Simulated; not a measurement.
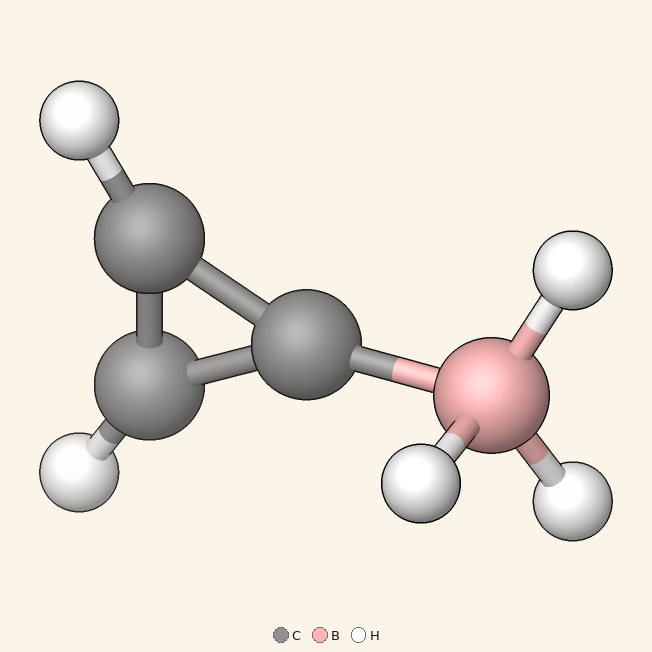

Source: calculation with the program.

The picture shows a molecular structure as a ball-and-stick model.

Give the formula.

C3H5B, 9 atoms: 3 carbon, 5 hydrogen and 1 boron.

Count the bonded pairs by element.

3 C–C, 3 B–H, 2 C–H, 1 C–B. Sticks follow a distance rule.

Cost: the run behind this (9 atoms in its input) took 23 s (wall time) on 2 threads of Arm Neoverse V1. The host was shared with other jobs. The program was a development build.
